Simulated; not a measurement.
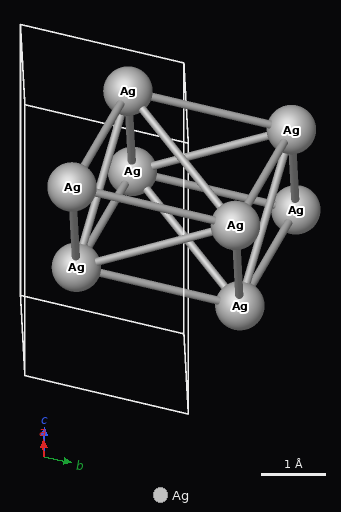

This is the input geometry for a relaxation of crystalline Ag (built on the hcp type). Style: ball-and-stick. Shown: the cell of the calculation, repeated 2 × 2 × 1 with one cell outlined, from a free direction.

Level of theory: DFT PBE, spin-orbit coupling, plane waves, PAW.

Input file:
```yaml
crystal:
  lattice:
    - [2.9527910804, 0.0, 0.0]
    - [-1.4763955402, 2.5571920877, 0.0]
    - [0.0, 0.0, 4.7593183176]
  atoms:
    - { symbol: Ag, position: [0.3333333333, 0.6666666667, 0.75] }
    - { symbol: Ag, position: [0.6666666667, 0.3333333333, 0.25] }
basis:
  ecutwfc: 600
  ecutrho_ratio: 5
kpoints:
  mp_grid: { grid: [16, 16, 10] }
hamiltonian:
  xc: pbe
scf:
  occupations: { method: gaussian, width: 0.05 }
output:
  forces: true
  stress: true
  eigenvalues: true
  populations: true
magnetization:
  noncollinear: true
  spin_orbit: true
relax:
  f_tol: 0.02
  max_steps: 40
  cell: { stress_tol: 0.2, fix: [volume] }
```

Where does the relaxation end?

Answer. The energy falls by 0.4 meV per atom in 1 accepted move (2 points after the start). All forces vanish by symmetry, so only the cell relaxes. Pressure: −0.44 GPa at the start and −0.45 GPa at the end. The SCF was repeated once at an unchanged geometry on a basis and grid sized afresh for the cell, which shifted the energy by less than 0.05 meV per atom at most. No atom moves by more than 0.005 Å relative to the cell. The drawn cell changes at constant volume: a = b 2.953 → 2.944 Å (−0.3 %), c 4.759 → 4.789 Å (+0.6 %). Some distances before and after: Ag1–Ag1 2.953 → 2.944 Å, Ag1–Ag2 2.927 → 2.936 Å. The space group stays P6_3/mmc (No. 194).

Final geometry:

```
CELL_PARAMETERS angstrom
2.94376 0.00000 0.00000
-1.47188 2.54937 0.00000
0.00000 0.00000 4.78857
ATOMIC_POSITIONS crystal
Ag 0.33333 0.66667 0.75000
Ag 0.66667 0.33333 0.25000
```

Time and hardware: the PBE fixed-volume relaxation with spin-orbit coupling behind this (2 atoms in its input) took 52 s (wall time) on 4 threads (processor not recorded). The program was a development build.
